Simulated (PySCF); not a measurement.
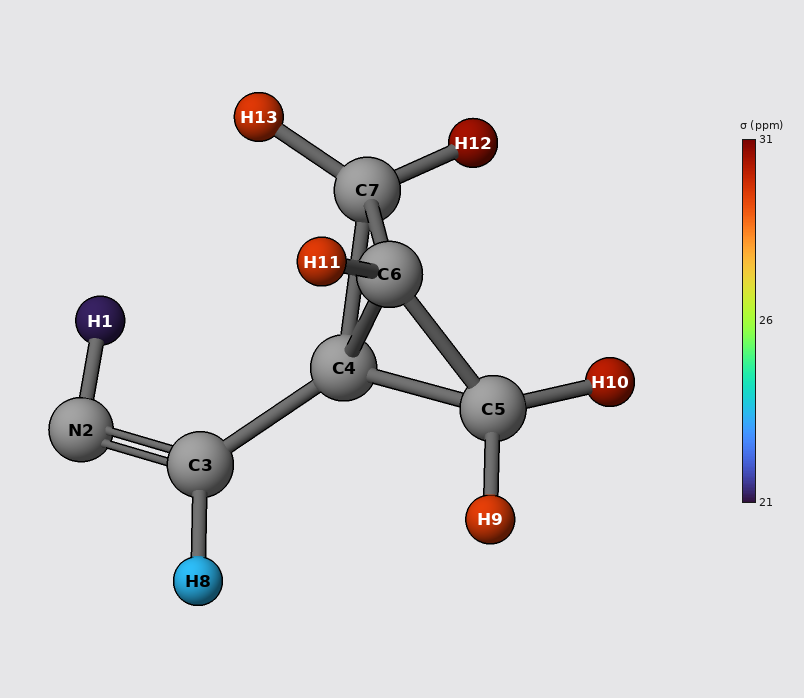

Atoms are coloured by their isotropic NMR shieldings (H only, the others grey). Computed geometry: PBE0-D3(BJ)/def2-SVP optimisation. No frequency run is at hand to confirm it as a minimum. Properties computed with GIAO PBE0/pcSseg-1 NMR shielding, non-relativistic, gas phase (PySCF 2.14.0).

Which H atom is the most shielded (lowest chemical shift)?

Answer. H12 (30.51 ppm).

Which H atom is the least shielded (highest chemical shift)?

Answer. H1 (21.20 ppm).

How wide is the range of H shifts?

Answer. 9.31 ppm.

List the isotropic NMR shieldings of the H atoms.

```csv
atom,σ (ppm)
H1,21.20
H8,23.43
H9,29.50
H10,30.19
H11,29.59
H12,30.51
H13,29.60
```

Run time: the PBE0/pcSseg-1 NMR shielding run behind this (13 atoms in its input) needed 9.5 s of wall time on one thread (processor not recorded).
